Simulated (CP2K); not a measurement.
# CHClNOSi (SMILES O=C=N[SiH]Cl): GFN1-xTB

Aim: the vertical doublet–quartet gap of CHClNOSi at GFN1-xTB, from 2 runs. 

Program for the calculation: CP2K 2026.2.

4 further runs of the same task are left out: 2 that didn't finish, 2 set aside as unsound or not needed.

### Step 1. The molecule

CHClNOSi: 6 atoms, total charge 0, spin state doublet. As SMILES, `O=C=N[SiH]Cl`. The coordinates come from a GFN2-xTB relaxation. This is one conformer, not always the lowest.

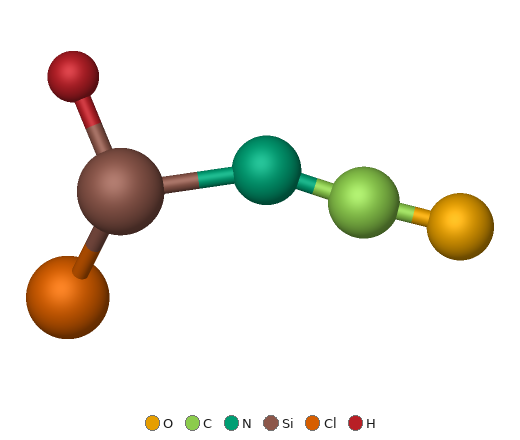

Viewed from a chosen angle; oxygen amber, carbon green, nitrogen teal, silicon brown, chlorine orange, hydrogen red.

### Step 2. Energy and forces at GFN1-xTB

Contents of run.inp:

```
&GLOBAL
   PROJECT_NAME run
   RUN_TYPE ENERGY_FORCE
   PRINT_LEVEL MEDIUM
&END

&FORCE_EVAL
   METHOD QS
   &DFT
      CHARGE 0
      MULTIPLICITY 2
      UKS T
      ! Quickstep
      &QS
         METHOD XTB
         EPS_DEFAULT 1.0E-10
         &XTB
            GFN_TYPE 1
            CHECK_ATOMIC_CHARGES F
         &END
      &END
      &POISSON
         PERIODIC NONE
         POISSON_SOLVER ANALYTIC
      &END
      &SCF
         SCF_GUESS ATOMIC
         EPS_SCF 1.0E-07
         MAX_SCF 150
         &DIAGONALIZATION
            ALGORITHM STANDARD
         &END
         &MIXING
            METHOD BROYDEN_MIXING
            ALPHA 0.2
            NBUFFER 8
         &END
      &END
      &PRINT
         &MOMENTS
            PERIODIC F
            REFERENCE COM
            MAX_MOMENT 1
         &END
         &MO ON
            ENERGIES T
            OCCUPATION_NUMBERS T
            NDIGITS 6
            &EACH
               QS_SCF 0
            &END
            ADD_LAST NUMERIC
         &END
         &HIRSHFELD OFF
         &END
      &END
   &END
   &SUBSYS
      &CELL
         ABC [angstrom] 14 16.1 16
         PERIODIC NONE
      &END
      &COORD
         O     -1.028400     1.893120     1.729980
         C     -0.629490     0.996300     1.119280
         N     -0.288810     0.024320     0.518830
         Si     0.780090    -0.852120    -0.499060
         Cl     0.999930     0.097240    -2.265520
         H      0.166680    -2.158860    -0.603510
      &END
      &TOPOLOGY
         &CENTER_COORDINATES
         &END
      &END
   &END
   &PRINT
      &FORCES ON
      &END
   &END
&END
```

The run is started by

```
$ OMP_NUM_THREADS=1 cp2k.psmp -i run.inp > run.out 2>&1
```

Log:

```text
CP2K| version string:                                       CP2K version 2026.2
[...]
 GLOBAL| Method name                                                        CP2K
[...]
 GLOBAL| Run type                                                   ENERGY_FORCE
[...]
                             - Atoms:                                          6
[...]
                             - Spherical basis functions:                     32
[...]
 Number of electrons:                                                         14
[...]
     1 NoMix/Diag. 0.20E+00    0.0     0.63241416       -16.4035239844 -1.64E+01
[...]
    51 Broy./Diag. 0.20E+00    0.0     0.00000003       -16.6959656021 -1.54E-07
  *** SCF run converged in    51 steps ***
[...]
 TB_DIPOLE| Moment [Debye]          1.68757924      -2.12859027      -1.29922031
 TB_DIPOLE| Derivative [a.u.]       0.00000000       0.00000000       0.00000000
[...]
 ENERGY| Total FORCE_EVAL ( QS ) energy [hartree]            -16.695965534533478
 FORCES| Atomic forces [hartree/bohr]
 FORCES|   Atom     x               y               z               |f|
 FORCES|      1 -3.26665055E-03  1.05202402E-02  6.45763665E-03   1.27690066E-02
 FORCES|      2 -3.63842891E-03 -4.43566138E-03  8.03043559E-04   5.79293844E-03
 FORCES|      3 -1.17899386E-03 -6.96650368E-04 -2.38295473E-03   2.74842164E-03
 FORCES|      4  1.66225185E-02 -1.84352248E-03 -1.95413477E-03   1.68382107E-02
 FORCES|      5 -2.78364289E-03 -2.39369340E-03 -4.57830290E-04   3.69973572E-03
 FORCES|      6 -5.75480229E-03 -1.15071257E-03 -2.46576041E-03   6.36567854E-03
 FORCES| Sum     9.19403442E-17 -2.21394084E-16 -1.30104261E-17
 FORCES| Total atomic force                                       2.40078400E-16
[...]
```

It took 0.64 s on 1 thread of Arm Neoverse N1, shared host; peak memory 0.15 GiB.

### Step 3. The quartet

Contents of mol.inp:

```
&GLOBAL
 PROJECT mol
 RUN_TYPE ENERGY_FORCE
 PRINT_LEVEL MEDIUM
&END

&FORCE_EVAL
 METHOD QS
 &DFT
  CHARGE 0
  MULTIPLICITY 4
  UNRESTRICTED_KOHN_SHAM T
  &QS
   METHOD XTB
   EPS_DEFAULT 1.0E-10
   &XTB
    GFN_TYPE 1
    CHECK_ATOMIC_CHARGES F
   &END
  &END
  &POISSON
   PERIODIC NONE
   POISSON_SOLVER ANALYTIC
  &END
  &SCF
   SCF_GUESS ATOMIC
   EPS_SCF 1.0E-07
   MAX_SCF 80
   &DIAGONALIZATION
    ALGORITHM STANDARD
   &END
   &MIXING
    METHOD BROYDEN_MIXING
    ALPHA 0.2
    NBUFFER 8
   &END
  &END
  &PRINT
   &MOMENTS
    PERIODIC F
    REFERENCE COM
    MAX_MOMENT 1
   &END
   &MO ON
    ENERGIES T
    OCCUPATION_NUMBERS T
    NDIGITS 6
    &EACH
     QS_SCF 0
    &END
    ADD_LAST NUMERIC
   &END
   &HIRSHFELD OFF
   &END
  &END
 &END
 &SUBSYS
  &CELL
   ABC [angstrom] 14 16.1 16
   PERIODIC NONE
  &END
  &COORD
   O     -1.028400     1.893120     1.729980
   C     -0.629490     0.996300     1.119280
   N     -0.288810     0.024320     0.518830
   Si     0.780090    -0.852120    -0.499060
   Cl     0.999930     0.097240    -2.265520
   H      0.166680    -2.158860    -0.603510
  &END
  &TOPOLOGY
   &CENTER_COORDINATES
   &END
  &END
 &END
 # extra output
 &PRINT
  &FORCES ON
  &END
 &END
&END
```

The run is started by

```
$ OMP_NUM_THREADS=1 cp2k.psmp -i mol.inp > mol.out 2>&1
```

Log:

```text
CP2K| version string:                                       CP2K version 2026.2
[...]
 GLOBAL| Method name                                                        CP2K
[...]
 GLOBAL| Run type                                                   ENERGY_FORCE
[...]
                             - Atoms:                                          6
[...]
                             - Spherical basis functions:                     32
[...]
 Number of electrons:                                                         15
[...]
     1 NoMix/Diag. 0.20E+00    0.0     0.65008143       -16.2232858408 -1.62E+01
[...]
    60 Broy./Diag. 0.20E+00    0.0     0.00000007       -16.4464677674 -8.34E-08
  *** SCF run converged in    60 steps ***
[...]
 TB_DIPOLE| Moment [Debye]          1.87234540      -2.20518526      -2.35732295
 TB_DIPOLE| Derivative [a.u.]       0.00000000       0.00000000       0.00000000
[...]
 ENERGY| Total FORCE_EVAL ( QS ) energy [hartree]            -16.446467773943827
 FORCES| Atomic forces [hartree/bohr]
 FORCES|   Atom     x               y               z               |f|
 FORCES|      1 -3.72993631E-02  8.91234178E-02  5.99756796E-02   1.13715910E-01
 FORCES|      2 -1.02883066E-02  2.49120563E-02  1.64439792E-02   3.15731572E-02
 FORCES|      3  4.53705495E-02 -1.11699949E-01 -7.85729640E-02   1.43906483E-01
 FORCES|      4  8.19077437E-03 -1.42835875E-02  2.59809796E-02   3.07590793E-02
 FORCES|      5  5.69587559E-04  1.40055686E-02 -2.50710926E-02   2.87235107E-02
 FORCES|      6 -6.54324164E-03 -2.05750645E-03  1.24341816E-03   6.97089898E-03
 FORCES| Sum     1.05818132E-16 -3.71230824E-16 -4.53196508E-17
 FORCES| Total atomic force                                       3.88669104E-16
[...]
```

Wall time 0.64 s (1 thread of Arm Neoverse N1, shared host); peak memory 0.15 GiB.

### Step 4. Summary of results

Level: GFN1-xTB.

| quantity | value |
| --- | --- |
| doublet: total energy | -16.69597 Eh |
| doublet: dipole moment (from atomic charges alone) | 3.01 D |
| doublet: HOMO energy (highest over α and β) | -9.06 eV |
| doublet: dispersion energy | -6.13 kJ/mol |
| doublet: largest force on an atom | 0.866 eV/Å |
| quartet: total energy | -16.44647 Eh |
| quartet: dipole moment (from atomic charges alone) | 3.73 D |
| quartet: HOMO energy (highest over α and β) | -5.86 eV |
| quartet: dispersion energy | -6.13 kJ/mol |
| quartet: largest force on an atom | 7.400 eV/Å |
| vertical energy of the quartet above the doublet | 6.789 eV |

The method runs without spin polarisation, so open shells lack the exchange term that lowers high spin: such gaps come out too high and can have the wrong sign. The largest force (doublet) is 0.87 eV/Å: the shape isn't a stationary point for this species at this level. At this shape the quartet lies 6.79 eV (655 kJ/mol) above the doublet. The dipole (doublet) comes from point charges on the atoms alone, without atomic dipoles, so it is partial. The dipole (quartet) comes from point charges on the atoms alone, without atomic dipoles, so it is partial.
